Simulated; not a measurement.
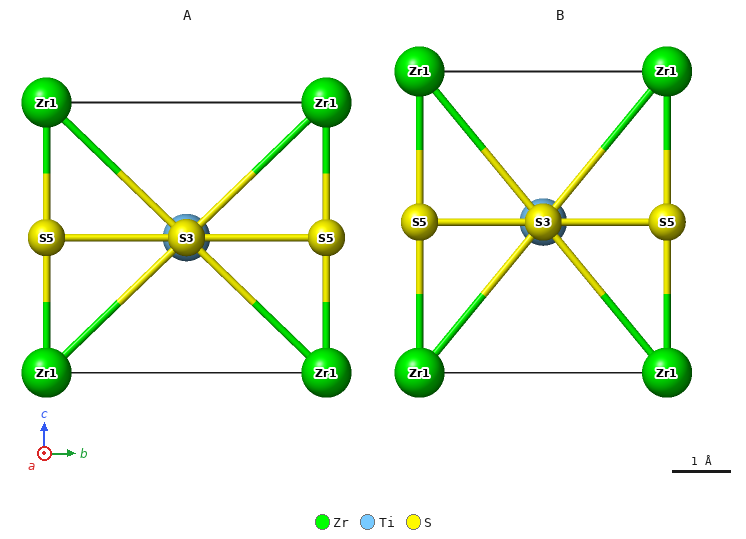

Two geometries of a crystal of ZrTiS$_{3}$ (a generated structure, set up in P4/mmm) (coarse preliminary run), drawn at one scale. One is the start of a relaxation, the other its converged end. A ball-and-stick model of the cell of the calculation, seen along the a axis.

Theory: DFT PBE, scalar-relativistic, plane waves, PAW. Settings: plane-wave cutoff 420 eV; k-point mesh 4 × 4 × 4; occupations gaussian; smearing width 0.1 eV; collinear spin; cell and atoms relaxed; force threshold 0.04 eV/Å; at most 70 steps.

### Which of the two is the end point?

Structure A is the relaxed one. After 5 accepted moves (6 points after the start) the energy has fallen by 548 meV per atom. All forces vanish by symmetry, so only the cell relaxes. Pressure: 20.53 GPa at the start and 0.26 GPa at the end. The SCF was repeated once at an unchanged geometry on a basis and grid sized afresh for the cell, which shifted the energy by 3.0 meV per atom at most. The atoms keep their places relative to the cell (all moves are under 0.005 Å). The drawn cell changes as follows: a = b 4.341 → 4.908 Å (+13.1 %), c 5.282 → 4.737 Å (−10.3 %); the volume changes by +14.7 %. Near-neighbour distances that change, for instance: S–Ti 2.170 → 2.454 Å, S–S 2.170 → 2.454 Å, S–Zr 2.641 → 2.368 Å, S–Zr 3.418 → 3.411 Å. The space group stays P4/mmm (No. 123). The program noted that the starting moments weren't kept. The run may lie on a higher electronic state than the lowest, so the end point isn't shown to be the ground-state structure.

Cost: the PBE cell relaxation behind this (5 atoms in its input) took 23 s (wall time) on one thread of AMD EPYC 9R45 (Zen 5), with a peak memory of 0.52 GiB. Command: `dft run input.yaml --threads 1 --pin off --max-ram 2560MiB --backend cpu --events-out ev --progress --plain --runs-dir out`. The host was shared, so the time is rough. The program was a development build.
